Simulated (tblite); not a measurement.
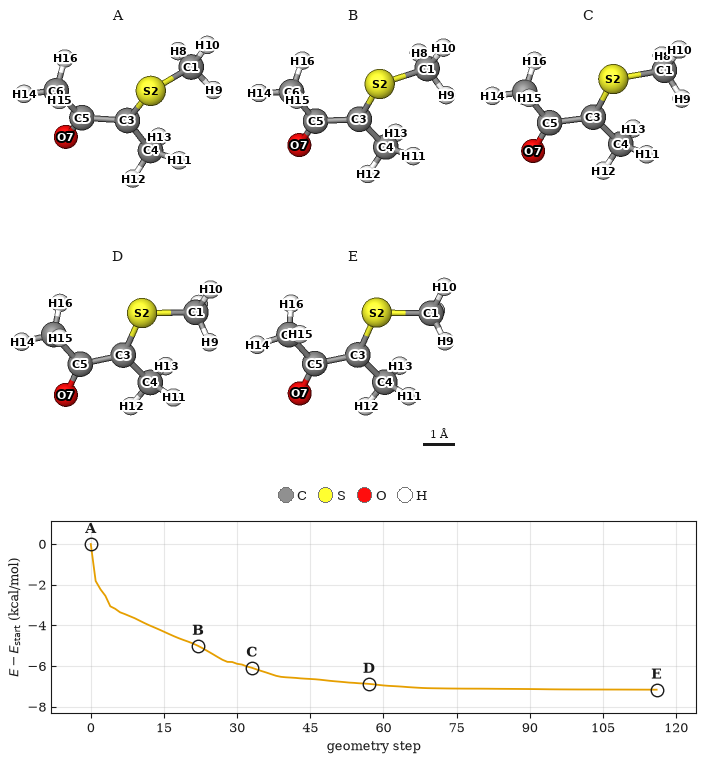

Frames of a relaxation of C5H9OS (multiplicity 2), marked on the history of the run. Style: ball-and-stick. Shown at a tilt.

These are results of GFN2-xTB geometry optimisation, gas phase in tblite, not measurements. 

Describe the path.

After 116 geometry steps the energy has fallen by 7.15 kcal/mol. The largest move after the best rigid fit is that of H8, 0.97 Å. By element the largest moves are H 0.97 Å, S 0.88 Å, O 0.69 Å, C 0.34 Å. Among the contacts that change: C3–C5 1.498 → 1.432 Å, S2–C3 1.709 → 1.726 Å, C4–H13 1.077 → 1.092 Å, C4–H11 1.106 → 1.092 Å. Among the angles between lasting bonds that change: C3–C4–H12 112.1° → 107.4°, C3–C5–C6 120.2° → 117.1°, S2–C1–H10 109.0° → 106.0°. Groups turn about S2–C3 by about 55°, C3–C4 by about 35°. From step 0 to 22: S2 moves most (0.33 Å), energy −5.00 kcal/mol. From step 22 to 33: O7 moves most (0.31 Å), energy −1.07 kcal/mol. From step 33 to 57: H8 moves most (0.33 Å), energy −0.79 kcal/mol. From step 57 to 116: H9 moves most (0.24 Å), energy −0.28 kcal/mol.

Timing: the GFN2-xTB geometry optimisation behind this (16 atoms in its input) needed 0.55 s of wall time on one thread of Arm Neoverse V2, with a peak memory of 0.18 GiB. The host was shared with other jobs, which can slow a run.
